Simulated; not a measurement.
# Thickness series of a NiSi2/AlP/CoSi2 junction, part 4 of 7

How fast does the current through NiSi2/AlP/CoSi2 fall with each added layer? The lower electrode is NiSi2 fluorite(111) turned by 180 degrees (type B), the upper one CoSi2 fluorite(111) turned by 180 degrees (type B); the barrier is AlP zinc blende(111) (whole bilayers). In the first transport cell, after relaxation, the nearest pair of electrode and barrier is Si–P at 2.30 Å, along the normal, at the lower face and Si–Al at 2.54 Å, along the normal, at the upper one. All share a net of side 3.896 Å, which strains the lower electrode by +1.5 %, the upper one by +2.8 % and the barrier by +0.0 %, against typed lattice constants near PBE's. The first steps treat the bulk electrodes alone.

PBE DFT, plane waves, PAW files (the session's first sound run).

So far. Step 4 (Relaxation): The largest force component on a free atom ends at 0.019 eV/Å. The work functions of the outer faces are 5.38 and 4.85 eV.

### 5. T(E) of the junction

This step: PBE DFT, plane waves, PAW files; ballistic transmission by layer matching between semi-infinite leads.

System of this step: NiSi2/AlP/CoSi2. The cell holds 57 atoms: 34 Si, 8 Ni, 3 P, 3 Al and 9 Co. Its edges and angles: a = 3.896 Å, b = 3.896 Å, c = 76.029 Å, α = 90.0°, β = 90.0°, γ = 120.0°. Regions: left electrode, 25 atoms (17 Si and 8 Ni); barrier, 6 atoms (3 P and 3 Al); right electrode, 26 atoms (17 Si and 9 Co). Vacuum lies along c.

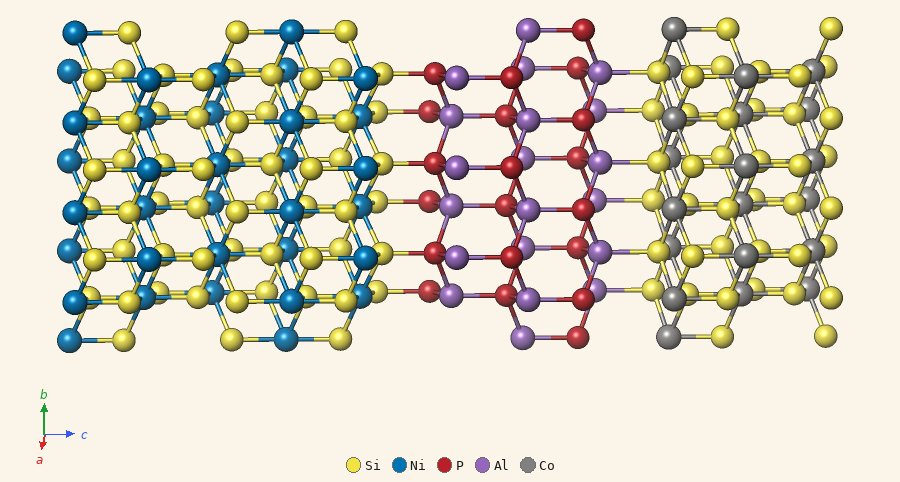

The cell of this step (silicon yellow, nickel blue, phosphorus red, aluminium purple, cobalt grey). Drawn is a stretch of 33 Å of the 62 Å that the atoms span along c, seen along the normal of the bc plane, with neighbouring cells across it.

The relaxed core is set between ideal electrode layers (this cell holds 6 atomic planes between the electrodes; where that differs from the relaxed slab, whole periods were copied in or cut out without a new relaxation), which the solver continues as semi-infinite leads. A wide energy window on a coarse mesh (12×12) shows where the Fermi level lies against the barrier's bands; the projected density of states shows how far the metals' states reach in.

Contents of input.yaml:

```yaml
crystal:
  lattice:
    - [3.896, 0.0, 0.0]
    - [-1.948, 3.3740349731, 0.0]
    - [0.0, 0.0, 76.0290200022]
  atoms:
    - { symbol: Si, position: [0.0, 0.0, 0.0920701069] }
    - { symbol: Si, position: [0.33333333, 0.66666667, 0.1128891187] }
    - { symbol: Ni, position: [0.0, 0.0, 0.1230528304] }
    - { symbol: Si, position: [0.66666667, 0.33333333, 0.1332165422] }
    - { symbol: Si, position: [0.0, 0.0, 0.154035554] }
    - { symbol: Ni, position: [0.66666667, 0.33333333, 0.1641992657] }
    - { symbol: Si, position: [0.33333333, 0.66666667, 0.1743629775] }
    - { symbol: Si, position: [0.66666667, 0.33333333, 0.1951819893] }
    - { symbol: Ni, position: [0.33333333, 0.66666667, 0.2053457011] }
    - { symbol: Si, position: [0.0, 0.0, 0.2155094128] }
    - { symbol: Si, position: [0.33333333, 0.66666667, 0.2363284246] }
    - { symbol: Ni, position: [0.0, 0.0, 0.2464921364] }
    - { symbol: Si, position: [0.66666667, 0.33333333, 0.2566558482] }
    - { symbol: Si, position: [0.0, 0.0, 0.2774748599] }
    - { symbol: Ni, position: [0.66666667, 0.33333333, 0.2876385717] }
    - { symbol: Si, position: [0.33333333, 0.66666667, 0.2978022835] }
    - { symbol: Si, position: [0.66666667, 0.33333333, 0.3186212952] }
    - { symbol: Ni, position: [0.33333333, 0.66666667, 0.328785007] }
    - { symbol: Si, position: [0.0, 0.0, 0.3389487188] }
    - { symbol: Si, position: [0.33333333, 0.66666667, 0.3597677305] }
    - { symbol: Ni, position: [0.0, 0.0, 0.3699314423] }
    - { symbol: Si, position: [0.66666667, 0.33333333, 0.3800951541] }
    - { symbol: Si, position: [0.0, 0.0, 0.4009141658] }
    - { symbol: Ni, position: [0.66666667, 0.33333333, 0.4110778776] }
    - { symbol: Si, position: [0.33333333, 0.66666667, 0.4224166434] }
    - { symbol: P, position: [0.33333333, 0.66666667, 0.4527118615] }
    - { symbol: Al, position: [0.66666667, 0.33333333, 0.463020815] }
    - { symbol: P, position: [0.66666667, 0.33333333, 0.4943798827] }
    - { symbol: Al, position: [0.0, 0.0, 0.5048059794] }
    - { symbol: P, position: [0.0, 0.0, 0.5362421598] }
    - { symbol: Al, position: [0.33333333, 0.66666667, 0.5467490598] }
    - { symbol: Si, position: [0.33333333, 0.66666667, 0.5801532712] }
    - { symbol: Co, position: [0.0, 0.0, 0.5880134174] }
    - { symbol: Si, position: [0.66666667, 0.33333333, 0.5975074921] }
    - { symbol: Si, position: [0.0, 0.0, 0.6185089022] }
    - { symbol: Co, position: [0.66666667, 0.33333333, 0.6280029769] }
    - { symbol: Si, position: [0.33333333, 0.66666667, 0.6374970515] }
    - { symbol: Si, position: [0.66666667, 0.33333333, 0.6584984617] }
    - { symbol: Co, position: [0.33333333, 0.66666667, 0.6679925363] }
    - { symbol: Si, position: [0.0, 0.0, 0.677486611] }
    - { symbol: Si, position: [0.33333333, 0.66666667, 0.6984880211] }
    - { symbol: Co, position: [0.0, 0.0, 0.7079820958] }
    - { symbol: Si, position: [0.66666667, 0.33333333, 0.7174761704] }
    - { symbol: Si, position: [0.0, 0.0, 0.7384775806] }
    - { symbol: Co, position: [0.66666667, 0.33333333, 0.7479716552] }
    - { symbol: Si, position: [0.33333333, 0.66666667, 0.7574657299] }
    - { symbol: Si, position: [0.66666667, 0.33333333, 0.77846714] }
    - { symbol: Co, position: [0.33333333, 0.66666667, 0.7879612147] }
    - { symbol: Si, position: [0.0, 0.0, 0.7974552894] }
    - { symbol: Si, position: [0.33333333, 0.66666667, 0.8184566995] }
    - { symbol: Co, position: [0.0, 0.0, 0.8279507742] }
    - { symbol: Si, position: [0.66666667, 0.33333333, 0.8374448488] }
    - { symbol: Si, position: [0.0, 0.0, 0.858446259] }
    - { symbol: Co, position: [0.66666667, 0.33333333, 0.8679403336] }
    - { symbol: Si, position: [0.33333333, 0.66666667, 0.8774344083] }
    - { symbol: Si, position: [0.66666667, 0.33333333, 0.8984358184] }
    - { symbol: Co, position: [0.33333333, 0.66666667, 0.9079298931] }
kpoints:
  mp_grid: { grid: [8, 8, 1] }
scf:
  occupations: { method: fermi_dirac, width: 0.1 }
  max_iter: 150
hamiltonian:
  xc: pbe
output:
  transmission:
    kmesh: [12, 12]
    e_range: [-3, 3]
    de: 0.1
    leads: [[10, 13], [43, 46]]
  dos: { projected: true, e_range: [-6, 5], de: 0.05 }
  write_potential: true
  write_density: true
  volumetric_format: npy
  elf: true
```

Run with:

```bash
$ dft run input.yaml --threads 8 --pin off --max-ram 24576MiB --backend cpu --events-out ev --progress --plain --runs-dir out
```

Numbers of over 12 decimals in the logs are rounded to 6 here.

What it wrote:

```text
[...]
Crystal: 57 atoms, lattice volume = 999.420 Å³
Basis set: ecut = 420 eV, 19791 PW (Γ)
Bands: 286, of which v1, the nominal top of the filled ones, is band 229 counted from 1 (228 counted from 0)
Symmetry: 6 space group operations
[...]
k-points: 10 of 64 (time reversal used)
[...]
SCF iter   1: F=—  HF=-118369.699489 eV  |F-HF|=—  |Δ(HF+E_count)|=         —  Δρ=9.60e-3  dr2=1.79e1  ethr=1.77e-3  ⟨swp⟩=8.6  Hψ=14557  notcnv=0  defer=112
[...]
SCF iter  13: F=-118369.529518 eV  HF=-118369.529518 eV  |F-HF|=3.45e-8  |Δ(HF+E_count)|=   2.95e-9  Δρ=2.21e-6  dr2=4.24e-8  ethr=2.19e-11  ⟨swp⟩=2.6  Hψ=5416  notcnv=0
SCF 1 converged in 13 iterations: F = -118369.529518 eV  dr2 = 4.24e-8
[...]
transmission: 147 of 1406 steps passed
transmission: 282 of 1406 steps passed
[...]
transmission: 1406 of 1406 steps passed
WARN: The output density's exchange-correlation potential varies sharply where the density is thin. Do not read a vacuum level from v_tot or v_xc, or from such a field of the output density. On a cell that repeats whose density bears no net charge and no dipole along the vacuum's axis use v_es (v_loc + v_h of the components); under efield.dipole_correction with no amplitude use v_es + v_field, which holds any externa [...]
SCF converged after 13 iterations
Free energy (F): -118369.529518 eV
[...]
Internal energy: -118368.899868 eV  (E = F + TS)
E sigma→0 (E₀):  -118369.214693 eV
Entropy (-TS):   -0.629650 eV (-11.046 meV/atom)
Fermi energy:    8.408542 eV
[...]
--- Band table (eV; the first three rows and the last of 10) ---
  k-point 0: bands = [... 225 lower, 9.5832, 9.5832, 9.7031, 9.7216, 9.7216, 9.8133, 9.9533, 9.9703, ... 53 higher]
  k-point 1: bands = [... 225 lower, 9.1794, 9.1896, 9.2237, 9.3136, 9.3615, 9.3745, 9.6162, 9.6403, ... 53 higher]
  k-point 2: bands = [... 225 lower, 8.4083, 8.4276, 8.4865, 8.5725, 8.7453, 8.7932, 8.8215, 9.0348, ... 53 higher]
  k-point 9: bands = [... 225 lower, 7.7275, 7.8338, 7.9031, 7.9109, 7.9800, 7.9822, 8.0052, 8.0170, ... 53 higher]
--- Transmission ---
  basis      : 121 plane waves across, 74 finite elements along
  points     : 19, standing for a mesh of 12 x 12
  energies   : 61 from -3.000000 to 3.000000 eV about the Fermi level, 0.100000 eV apart; the leads are filled to 0.000000 eV, and channels, transmission and decay are at 0.000000 eV
  crystal 0  : Si2Ni1, at the sites [10, 13], period 3.1283 Å, over 25.03 Å; its Hamiltonian steps by up to 14.1 meV
    offset         : up to 0.0000 Å between an atom of the period and one for which it stands
    channels       : 1.034722e0 a spin
    conductance    : none, the energies end too early or step too widely for 300 K: set another output.transmission.e_range or a lower de, or, where they end at an eighth of basis.ecutwfc, a higher one
    slowest decay  : 0.0483 /Å at (0.4167, 0.1667)
  crystal 1  : Si2Co1, at the sites [43, 46], period 3.0404 Å, over 25.34 Å; its Hamiltonian steps by up to 6.7 meV
[...]
channels       : 1.354167e0 a spin
[...]
slowest decay  : 0.1404 /Å at (0.5000, 0.0000)
  junction   : crystal 0 to crystal 1, 20.30 to 55.35 Å
    transmission   : 7.447006e-3 a spin
[...]
```

The job ended after 4.8 min (8 threads of Arm Neoverse V1, shared host; peak memory 10 GiB).

Reading the cycles: dr2 is the Hartree energy of the density residual (eV), the measure of convergence; HF is the Harris–Foulkes estimate of the energy, which meets the free energy F at convergence.

This step gave:

| Item | Value |
| --- | --- |
| free energy | -118369.5295 eV |
| Fermi energy | 8.409 eV |
| level to which the leads are filled | 0 eV from the Fermi level |
| transmission at the energy nearest the Fermi level, one spin | 0.007447 |
| channels at the energy nearest the Fermi level, one spin | 1.035 |
| channels of the upper lead | 1.354 |
| step of the lead's Hamiltonian | 14.1 meV |
| potential step in the upper lead | 6.7 meV |

One spin. Table of transmission, zone mean by energy, zero at the Fermi level:

```csv
energy (eV),"transmission, zone mean"
-3.000,0.190
-2.800,0.362
-2.500,0.268
-2.400,0.371
-2.000,0.295
-1.900,0.341
-1.700,0.249
-1.500,0.0796
-1.000,0.0322
-0.500,0.00945
0.000,0.00745
0.500,0.00709
1.000,0.00535
1.500,0.0295
2.000,0.0939
2.500,0.742
3.000,0.321
```

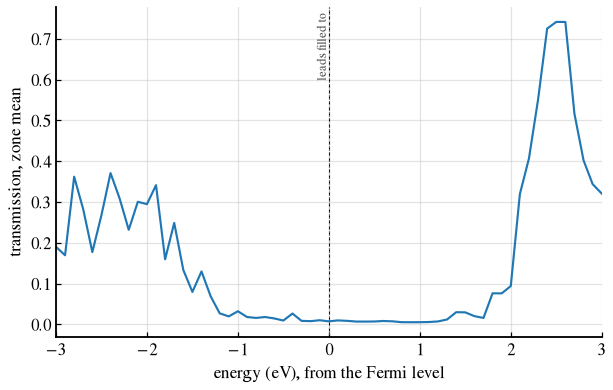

Transmission, zone mean against energy.

One spin. Open channels, zone mean against energy, zero at the Fermi level:

```csv
energy (eV),lower lead,upper lead
-3.0000,1.36,1.31
-2.8000,1.42,1.48
-2.5000,1.67,1.27
-2.3000,1.67,1.23
-2.0000,1.80,1.51
-1.8000,1.80,1.74
-1.5000,1.67,1.94
-1.3000,1.42,1.24
-1.0000,1.19,1.63
-0.8000,0.979,1.80
-0.5000,0.681,1.79
-0.3000,0.701,1.67
0.0000,1.03,1.35
0.2000,1.16,1.27
0.5000,1.38,0.986
0.7000,1.67,0.819
1.0000,1.88,0.597
1.2000,2.01,0.514
1.5000,1.42,0.882
1.7000,0.715,0.965
2.0000,1.12,1.34
2.2000,2.74,1.58
2.5000,2.99,1.83
2.7000,3.12,1.38
3.0000,2.93,0.792
```

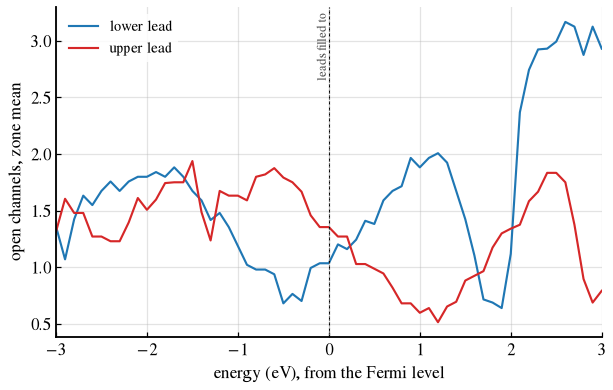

Open channels, zone mean against energy.

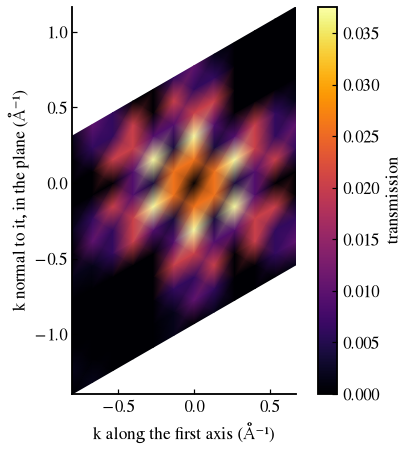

Transmission over k1 and k2. At 0.0000 eV from the Fermi level.

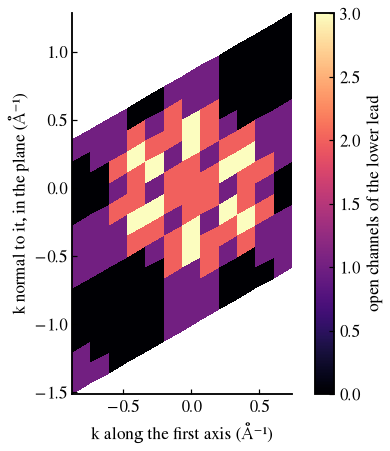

Open channels of the lower lead over k1 and k2. At 0.0000 eV from the Fermi level.

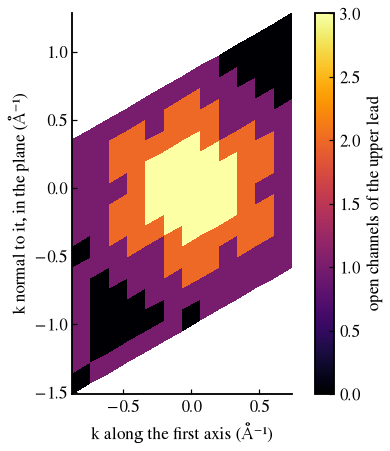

Open channels of the upper lead over k1 and k2. At 0.0000 eV from the Fermi level.

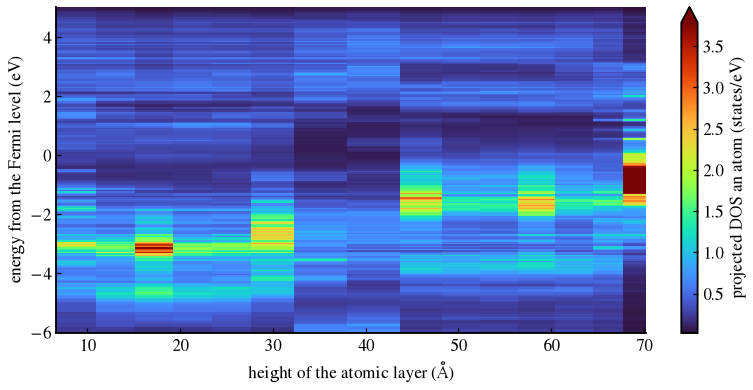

Projected DOS an atom over height of the atomic layer and energy from the Fermi level. Layers: Si Si Ni Si Si Ni Si Si Ni Si Si Ni Si Si Ni Si Si Ni Si Si Ni Si Si Ni Si P Al P Al P Al Si Co Si Si Co Si Si Co Si Si Co Si Si Co Si Si Co Si Si Co Si Si Co Si Si Co; projections on atoms miss part of the total, and the computed bands can run out at the top of the range; a column is the mean of 4 neighbouring layers, the last of those left over.

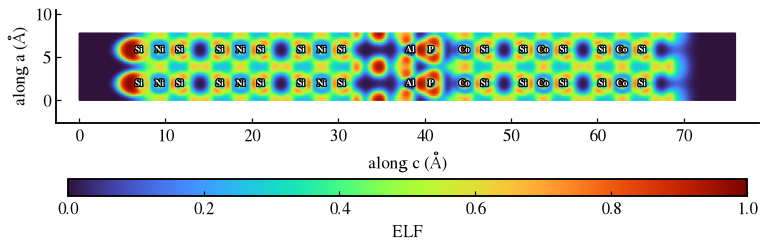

ELF in the ca plane at fractional y = 0.000, with atoms of Si and Ni and Al and P and Co within 0.2 Å of it. It is the smooth field of the valence electrons, not physical close to the nuclei. The map starts off the cell's origin, so that atoms lie inside it.

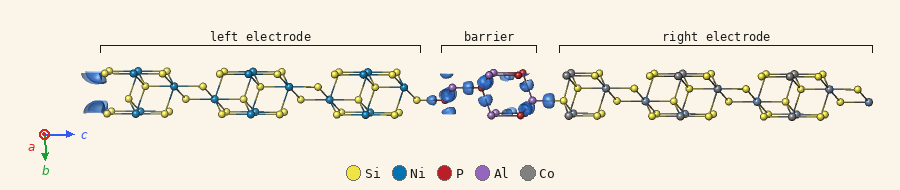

Surface of ELF = 0.85.

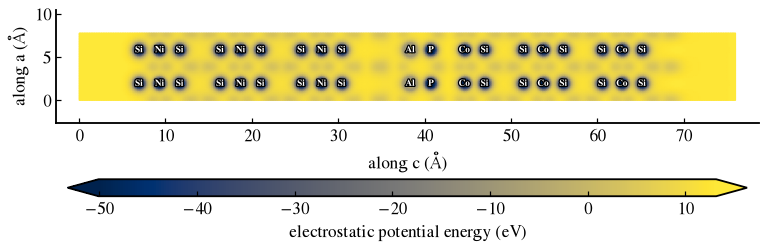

Electrostatic potential energy in the ca plane at fractional y = 0.000, with atoms of Si and Ni and Al and P and Co within 0.2 Å of it. With pseudopotentials it is smooth inside the atoms' cores, unlike the true potential. The map starts off the cell's origin, so that atoms lie inside it.

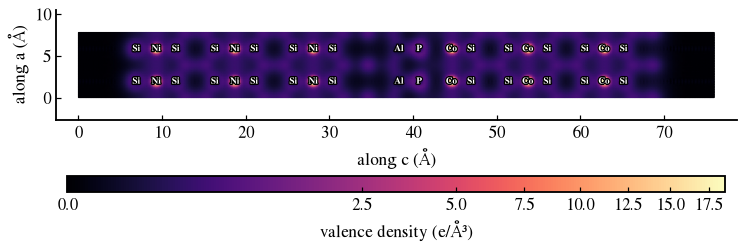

Valence density in the ca plane at fractional y = 0.000, with atoms of Si and Ni and Al and P and Co within 0.2 Å of it. It is the smooth field of the valence electrons, not physical close to the nuclei. The map starts off the cell's origin, so that atoms lie inside it. The colour scale is stretched toward low values.

At the Fermi level the transmission is 0.0074, as a zone mean for one spin on this coarse mesh. At the Fermi level the layers of this cell's barrier hold from 0.014 to 0.086 states an eV and atom. In the worse lead the potential repeats within 14 meV, which the program lets pass.

(Continued in part 5 of 7.)

[Logs are printed without paths, hosts, clocks, repeated set-up lines and the standing remarks that a program may print on its own settings, such as how far it seeks lower states.]

[Hosts, paths, dates, database ids (printed as entryN), source tags and the programs' standing remarks are cut or masked in the printed files.]
